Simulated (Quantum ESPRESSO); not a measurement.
# ordered Ga(1-x)Al(x)N in the cubic cell: a series in the share x of Al, part 5 of 7

Aim: how the results for ordered Ga(1-x)Al(x)N in the cubic cell change with the share x of Al.

Quantum ESPRESSO 7.5; plane-wave DFT, PBE, GBRV ultrasoft pseudopotentials.

So far. Step 5 (Variable-cell relaxation, 0.25):  The last row is no step: it is a fresh SCF in the final cell with a new plane-wave basis, +0 meV from the row before.

### Step 8. Variable-cell relaxation, 0.5

System of this step: Ga(1-x)Al(x)N, x = 2/4, cubic cell. Symmetry: P-4m2, No. 115, tetragonal system. The conventional cell has a = 3.164 Å, b = 3.164 Å, c = 4.475 Å, α = 90.00°, β = 90.00°, γ = 90.00°. Nearest to Al lie 4 N at 1.94 Å. Ga has 4 N at 1.94 Å nearest. Nearest to N lie 2 Al at 1.94 Å and 2 Ga at 1.94 Å. Farther neighbours and most contacts between anions are not listed.

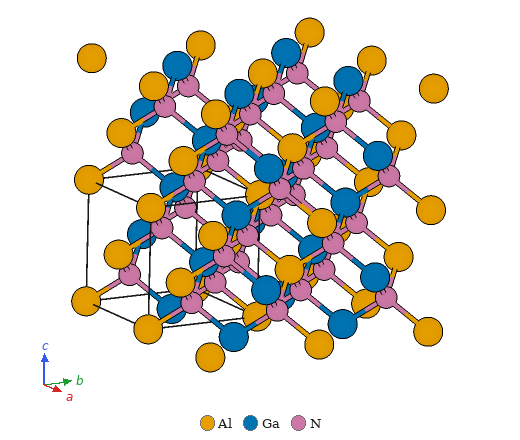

The cell of this step (aluminium orange, gallium blue, nitrogen pink). Bonds to atoms that aren't drawn are left out. 2×2×2 cells are drawn. Some periodic images of atoms are drawn too.

m2.relax.in

```
&control
  prefix = 'm2.relax'
  outdir = './out'
  pseudo_dir = './pseudo'
  nstep = 60
  forc_conv_thr = 0.0004
  calculation = 'vc-relax'
/
&system
  ibrav = 0
  nat = 8
  ntyp = 3
  ecutwfc = 50
  ecutrho = 250
  occupations = 'fixed'
/
&electrons
  conv_thr = 1e-10
  mixing_beta = 0.6
  electron_maxstep = 120
/
&ions
/
&cell
  cell_dofree = 'xyz'
  press_conv_thr = 0.3
/
ATOMIC_SPECIES
  Al  26.9815  al_pbe_v1.uspp.F.UPF
  Ga  69.7230  ga_pbe_v1.4.uspp.F.UPF
  N   14.0070  n_pbe_v1.2.uspp.F.UPF
CELL_PARAMETERS angstrom
  4.47500000000000 0.00000000000000 0.00000000000000
  0.00000000000000 4.47500000000000 0.00000000000000
  0.00000000000000 0.00000000000000 4.47500000000000
ATOMIC_POSITIONS crystal
  Al  0.000000000000 0.000000000000 0.000000000000
  Ga  0.500000000000 0.500000000000 0.000000000000
  Al  0.500000000000 0.000000000000 0.500000000000
  Ga  0.000000000000 0.500000000000 0.500000000000
  N   0.250000000000 0.250000000000 0.250000000000
  N   0.750000000000 0.750000000000 0.250000000000
  N   0.750000000000 0.250000000000 0.750000000000
  N   0.250000000000 0.750000000000 0.750000000000
K_POINTS automatic
  4 4 4 0 0 0
```

Run with:

```console
$ OMP_NUM_THREADS=1 mpirun -n 4 pw.x -nk 4 -in m2.relax.in > m2.relax.out
```

Output:

```text
[banner, memory and clock lines left out]
Program PWSCF v.7.5 starts
[...]
Message from routine setup:
[...]
number of electrons       =        64.00
     number of Kohn-Sham states=           32
     kinetic-energy cutoff     =      50.0000  Ry
     charge density cutoff     =     250.0000  Ry
[...]
number of k points=    18
[...]
Dense  grid:    40339 G-vectors     FFT dimensions: (  45,  45,  45)
[...]
Starting wfcs are   48 randomized atomic wfcs
[...]
estimated scf accuracy    <       6.63073588 Ry
[...]
estimated scf accuracy    <       3.33701816 Ry
[...]
estimated scf accuracy    <       0.10603303 Ry
[...]
estimated scf accuracy    <       0.00325009 Ry
[...]
estimated scf accuracy    <       0.00155210 Ry
[...]
estimated scf accuracy    <       0.00008964 Ry
[...]
estimated scf accuracy    <       0.00002026 Ry
[...]
estimated scf accuracy    <       0.00000747 Ry
[...]
estimated scf accuracy    <       0.00000040 Ry
[...]
estimated scf accuracy    <       0.00000001 Ry
[...]
estimated scf accuracy    <          5.1E-10 Ry
[...]
estimated scf accuracy    <          1.4E-10 Ry
[...]
highest occupied level (ev):     8.7202
!    total energy              =    -925.18529307 Ry
     estimated scf accuracy    <          2.7E-11 Ry
[...]
one-electron contribution =    -808.68657158 Ry
     hartree contribution      =     437.95606239 Ry
     xc contribution           =    -127.84525177 Ry
     ewald contribution        =    -426.60953212 Ry
     convergence has been achieved in  13 iterations
[...]
Total force =     0.095422     Total SCF correction =     0.000002
[...]
estimated scf accuracy    <       0.00230293 Ry
[...]
estimated scf accuracy    <       0.00026783 Ry
[...]
estimated scf accuracy    <       0.00000976 Ry
[...]
estimated scf accuracy    <       0.00000099 Ry
[...]
estimated scf accuracy    <       0.00000016 Ry
[...]
estimated scf accuracy    <       0.00000001 Ry
[...]
estimated scf accuracy    <          4.7E-09 Ry
[...]
estimated scf accuracy    <          3.0E-10 Ry
[...]
highest occupied level (ev):     8.6599
!    total energy              =    -925.19218626 Ry
     estimated scf accuracy    <          1.5E-11 Ry
[...]
one-electron contribution =    -805.18554803 Ry
     hartree contribution      =     436.02870338 Ry
     xc contribution           =    -127.82454271 Ry
     ewald contribution        =    -428.21079890 Ry
     convergence has been achieved in   9 iterations
[...]
Total force =     0.048757     Total SCF correction =     0.000010
[...]
estimated scf accuracy    <       0.00286526 Ry
[...]
estimated scf accuracy    <       0.00034126 Ry
[...]
estimated scf accuracy    <       0.00001354 Ry
[...]
estimated scf accuracy    <       0.00000106 Ry
[...]
estimated scf accuracy    <       0.00000014 Ry
[...]
estimated scf accuracy    <          6.1E-09 Ry
[...]
estimated scf accuracy    <          2.1E-09 Ry
[...]
estimated scf accuracy    <          2.7E-10 Ry
[...]
highest occupied level (ev):     8.6766
!    total energy              =    -925.19467171 Ry
     estimated scf accuracy    <          2.2E-11 Ry
[...]
one-electron contribution =    -800.30677163 Ry
     hartree contribution      =     433.58378511 Ry
     xc contribution           =    -127.83372076 Ry
     ewald contribution        =    -430.63796444 Ry
     convergence has been achieved in   9 iterations
[...]
Total force =     0.000191     Total SCF correction =     0.000011
[...]
estimated scf accuracy    <       0.00000044 Ry
[...]
estimated scf accuracy    <       0.00000007 Ry
[...]
estimated scf accuracy    <          5.4E-09 Ry
[...]
estimated scf accuracy    <          6.0E-10 Ry
[...]
estimated scf accuracy    <          2.2E-11 Ry
[...]
estimated scf accuracy    <          5.8E-12 Ry
[...]
highest occupied level (ev):     8.6676
!    total energy              =    -925.19467872 Ry
     estimated scf accuracy    <          2.7E-13 Ry
[...]
one-electron contribution =    -800.37312540 Ry
     hartree contribution      =     433.59681942 Ry
     xc contribution           =    -127.83038345 Ry
     ewald contribution        =    -430.58798928 Ry
     convergence has been achieved in   7 iterations
[...]
Total force =     0.000034     Total SCF correction =     0.000001
[...]
estimated scf accuracy    <       0.00000120 Ry
[...]
estimated scf accuracy    <       0.00000013 Ry
[...]
estimated scf accuracy    <       0.00000001 Ry
[...]
estimated scf accuracy    <          1.3E-09 Ry
[...]
estimated scf accuracy    <          1.7E-10 Ry
[...]
estimated scf accuracy    <          1.5E-11 Ry
[...]
estimated scf accuracy    <          1.5E-12 Ry
[...]
highest occupied level (ev):     8.6610
!    total energy              =    -925.19468450 Ry
     estimated scf accuracy    <          3.2E-13 Ry
[...]
one-electron contribution =    -800.33474027 Ry
     hartree contribution      =     433.56508348 Ry
     xc contribution           =    -127.82828242 Ry
     ewald contribution        =    -430.59674529 Ry
     convergence has been achieved in   8 iterations
[...]
Total force =     0.000087     Total SCF correction =     0.000002
[...]
estimated scf accuracy    <       0.00000082 Ry
[...]
estimated scf accuracy    <       0.00000011 Ry
[...]
estimated scf accuracy    <       0.00000001 Ry
[...]
estimated scf accuracy    <          9.4E-10 Ry
[...]
estimated scf accuracy    <          7.3E-11 Ry
[...]
estimated scf accuracy    <          1.5E-11 Ry
[...]
estimated scf accuracy    <          1.9E-12 Ry
[...]
highest occupied level (ev):     8.6610
!    total energy              =    -925.19468647 Ry
     estimated scf accuracy    <          4.1E-14 Ry
[...]
one-electron contribution =    -800.22509956 Ry
     hartree contribution      =     433.51313481 Ry
     xc contribution           =    -127.82871823 Ry
     ewald contribution        =    -430.65400349 Ry
     convergence has been achieved in   8 iterations
[...]
Total force =     0.000074     Total SCF correction =     0.000000
[...]
estimated scf accuracy    <       0.00000007 Ry
[...]
estimated scf accuracy    <       0.00000001 Ry
[...]
estimated scf accuracy    <          7.0E-10 Ry
[...]
estimated scf accuracy    <          8.3E-11 Ry
[...]
estimated scf accuracy    <          7.8E-12 Ry
[...]
highest occupied level (ev):     8.6630
!    total energy              =    -925.19468671 Ry
     estimated scf accuracy    <          6.0E-13 Ry
[...]
one-electron contribution =    -800.17079829 Ry
     hartree contribution      =     433.49147191 Ry
     xc contribution           =    -127.82961014 Ry
     ewald contribution        =    -430.68575018 Ry
     convergence has been achieved in   6 iterations
[...]
Total force =     0.000019     Total SCF correction =     0.000000
[...]
number of electrons       =        64.00
     number of Kohn-Sham states=           32
     kinetic-energy cutoff     =      50.0000  Ry
     charge density cutoff     =     250.0000  Ry
[...]
number of k points=    18
[...]
Dense  grid:    40451 G-vectors     FFT dimensions: (  45,  45,  45)
[...]
Starting wfcs are   48 randomized atomic wfcs
[...]
estimated scf accuracy    <       7.63193751 Ry
[...]
estimated scf accuracy    <       4.57540537 Ry
[...]
estimated scf accuracy    <       0.17320750 Ry
[...]
estimated scf accuracy    <       0.01190844 Ry
[...]
estimated scf accuracy    <       0.00207031 Ry
[...]
estimated scf accuracy    <       0.00064281 Ry
[...]
estimated scf accuracy    <       0.00010421 Ry
[...]
estimated scf accuracy    <       0.00000281 Ry
[...]
estimated scf accuracy    <       0.00000030 Ry
[...]
estimated scf accuracy    <       0.00000006 Ry
[...]
estimated scf accuracy    <          9.0E-09 Ry
[...]
estimated scf accuracy    <          1.5E-10 Ry
[...]
estimated scf accuracy    <          2.5E-11 Ry
[...]
estimated scf accuracy    <          3.0E-12 Ry
[...]
highest occupied level (ev):     8.6630
!    total energy              =    -925.19468794 Ry
     estimated scf accuracy    <          8.3E-15 Ry
[...]
one-electron contribution =    -800.17079740 Ry
     hartree contribution      =     433.49146931 Ry
     xc contribution           =    -127.82960966 Ry
     ewald contribution        =    -430.68575018 Ry
     convergence has been achieved in  15 iterations
[...]
Total force =     0.000016     Total SCF correction =     0.000000
[...]
```

Wall time 98 s (4 MPI ranks of Arm Neoverse V1, shared host); peak memory 0.46 GiB.

The steps of the relaxation:

```tsv
step	energy less that of the first step (eV)	largest force (eV/Å)	volume (Å³)
1	0.0000	1.2267	89.61
2	-0.0938	0.6268	89.87
3	-0.1276	0.0025	89.64
4	-0.1277	0.0004	89.70
5	-0.1278	0.0011	89.73
6	-0.1278	0.0009	89.73
7	-0.1278	0.0002	89.71
8	-0.1278	0.0002	89.71
```

```tsv
cell as run	before	after	change
a (Å)	4.475	4.482	+0.2 %
b (Å)	4.475	4.466	-0.2 %
c (Å)	4.475	4.482	+0.2 %
volume (Å³/atom)	11.20	11.21	+0.1 %
```

The atoms that moved most (Å, as changes of fractional coordinates times the final cell):

```tsv
atom	dx	dy	dz	length
N7	0.000	-0.052	0.000	0.052
N5	0.000	-0.052	0.000	0.052
N8	0.000	0.052	0.000	0.052
N6	0.000	0.052	0.000	0.052
```

 The last row is no step: it is a fresh SCF in the final cell with a new plane-wave basis, -0 meV from the row before.

Read from the output:

- free energy: -12587.9150 eV
- valence top, on the run's zero: 8.663 eV

### Step 9. Ground state, 0.5

m2.scf.in

```
&control
  prefix = 'm2.scf'
  outdir = './out'
  pseudo_dir = './pseudo'
  calculation = 'scf'
  tprnfor = .true.
/
&system
  ibrav = 0
  nat = 8
  ntyp = 3
  ecutwfc = 40
  ecutrho = 200
  occupations = 'fixed'
  nbnd = 36
/
&electrons
  conv_thr = 1e-09
  mixing_beta = 0.6
  electron_maxstep = 120
/
ATOMIC_SPECIES
  Al  26.9815  al_pbe_v1.uspp.F.UPF
  Ga  69.7230  ga_pbe_v1.4.uspp.F.UPF
  N   14.0070  n_pbe_v1.2.uspp.F.UPF
CELL_PARAMETERS angstrom
  4.48207740900000 0.00000000000000 0.00000000000000
  0.00000000000000 4.46564927000000 0.00000000000000
  0.00000000000000 0.00000000000000 4.48207740900000
ATOMIC_POSITIONS crystal
  Al  0.000000000000 0.000000000000 0.000000000000
  Ga  0.500000000000 0.500000000000 0.000000000000
  Al  0.500000000000 0.000000000000 0.500000000000
  Ga  0.000000000000 0.500000000000 0.500000000000
  N   0.250000008700 0.238316106700 0.250000008700
  N   0.749999991300 0.761683893300 0.250000008700
  N   0.749999991300 0.238316106700 0.749999991300
  N   0.250000008700 0.761683893300 0.749999991300
K_POINTS automatic
  6 6 6 0 0 0
```

Run with:

```console
$ OMP_NUM_THREADS=1 mpirun -n 4 pw.x -nk 4 -in m2.scf.in > m2.scf.out
```

Output:

```text
[banner, memory and clock lines left out]
Program PWSCF v.7.5 starts
[...]
Message from routine setup:
[...]
number of electrons       =        64.00
     number of Kohn-Sham states=           36
     kinetic-energy cutoff     =      40.0000  Ry
     charge density cutoff     =     200.0000  Ry
[...]
number of k points=    40
[...]
Dense  grid:    28885 G-vectors     FFT dimensions: (  40,  40,  40)
[...]
Starting wfcs are   48 randomized atomic wfcs
[...]
estimated scf accuracy    <       6.96388547 Ry
[...]
estimated scf accuracy    <       4.00793166 Ry
[...]
estimated scf accuracy    <       0.11126789 Ry
[...]
estimated scf accuracy    <       0.01152971 Ry
[...]
estimated scf accuracy    <       0.00192376 Ry
[...]
estimated scf accuracy    <       0.00014332 Ry
[...]
estimated scf accuracy    <       0.00000113 Ry
[...]
estimated scf accuracy    <       0.00000053 Ry
[...]
estimated scf accuracy    <       0.00000003 Ry
[...]
estimated scf accuracy    <          2.1E-09 Ry
[...]
highest occupied, lowest unoccupied level (ev):     8.6631   11.3057
!    total energy              =    -925.18867231 Ry
     estimated scf accuracy    <          1.5E-10 Ry
[...]
one-electron contribution =    -800.17273522 Ry
     hartree contribution      =     433.50103227 Ry
     xc contribution           =    -127.83121919 Ry
     ewald contribution        =    -430.68575016 Ry
     convergence has been achieved in  11 iterations
[...]
Total force =     0.000023     Total SCF correction =     0.000004
[...]
```

Run time: 22 s. Hardware: 4 MPI ranks; peak memory 0.38 GiB.

This step gave:

```
free energy                          : -12587.8332 eV
conduction bottom, on the run's zero : 11.31 eV
gap by band count                    : 2.643 eV
```

### Step 10. Complex band structure, 0.5

m2.cbs.in

```
&inputcond
  outdir = './out'
  prefixl = 'm2.scf'
  band_file = 'm2.cbs'
  ikind = 0
  ewind = 4.0
  epsproj = 1e-05
  nz1 = 7
  energy0 = 5.6
  denergy = -0.2
/
3
  0.00000000 0.00000000 1.00000000
  0.50000000 0.00000000 1.00000000
  0.50000000 0.50000000 1.00000000
34
```

Run with:

```console
$ OMP_NUM_THREADS=1 mpirun -n 4 pwcond.x -in m2.cbs.in > m2.cbs.out
```

Output:

```text
[banner, memory and clock lines left out]
Program PWCOND v.7.5 starts

          URL

     ./out/m2.scf.save/

     IMPORTANT: XC functional enforced from input :
     Exchange-correlation= PBE
                           (   1   4   3   4   0   0   0)
     Any further DFT definition will be discarded
     Please, verify this is what you really want

     Reading collected, re-writing distributed wavefunctions

===== INPUT FILE containing the left lead =====

     GEOMETRY:

     lattice parameter (alat)  =       8.4699  a.u.
[...]
0.3682058   0.0000000  -1.0000000
   0.3682745   0.0000000  -1.0000000
   0.4518425   0.0000000  -1.0000000
   0.4520703  -0.0000000  -1.0000000
 Left moving states:
   k1(2pi/a)   k2(2pi/a)   E-Ef (eV)
  -0.3681936   0.0000000  -1.0000000
  -0.3682703   0.0000000  -1.0000000
  -0.4518670  -0.0000000  -1.0000000
  -0.4520746   0.0000000  -1.0000000

Note: The following floating-point exceptions are signalling: IEEE_UNDERFLOW_FLAG
Note: The following floating-point exceptions are signalling: IEEE_UNDERFLOW_FLAG
Note: The following floating-point exceptions are signalling: IEEE_UNDERFLOW_FLAG
Note: The following floating-point exceptions are signalling: IEEE_UNDERFLOW_FLAG
```

It took 5.2 min on 4 MPI ranks; peak memory 0.4 GiB.

K across = (0, 0) in the cell's reciprocal vectors; values within 0.0025 1/Å of each other count once, columns are sorted by size at each energy, a dash where no further value was kept. Im kz of the slowest decaying states against energy, zero at the highest filled level of the SCF mesh:

```tsv
energy (eV)	decay 1 (Å⁻¹)	decay 2 (Å⁻¹)	decay 3 (Å⁻¹)
-1.00	0.341	0.351	0.406
-0.40	0.336	0.378	0.463
0.00	0.017	0.029	0.298
0.60	0.166	0.378	0.401
1.00	0.19	0.366	0.438
1.60	0.19	0.334	0.466
2.00	0.167	0.303	0.376
2.60	0.048	0.235	0.297
3.00	0.161	0.227	0.23
3.60	0.487	0.528	0.699
4.00	0.466	0.513	0.714
4.60	0.421	0.485	0.73
5.00	0.38	0.462	0.736
5.60	0.189	0.285	0.417
```

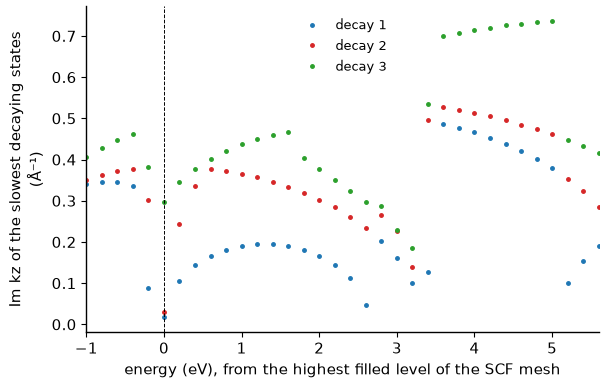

Im kz of the slowest decaying states against energy.

(Part 5 of 7 ends here.)

[Logs are printed without paths, hosts, clocks, repeated set-up lines and the standing remarks that a program may print on its own settings, such as how far it seeks lower states.]

[Hosts, paths, dates, database ids (printed as entryN), source tags and the programs' standing remarks are cut or masked in the printed files.]

[Maps of the electrostatic potential energy from the unnamed code leave out the sawtooth potential of an applied field or a dipole correction, so their vacuum need not be flat; planar profiles and work functions include it.]
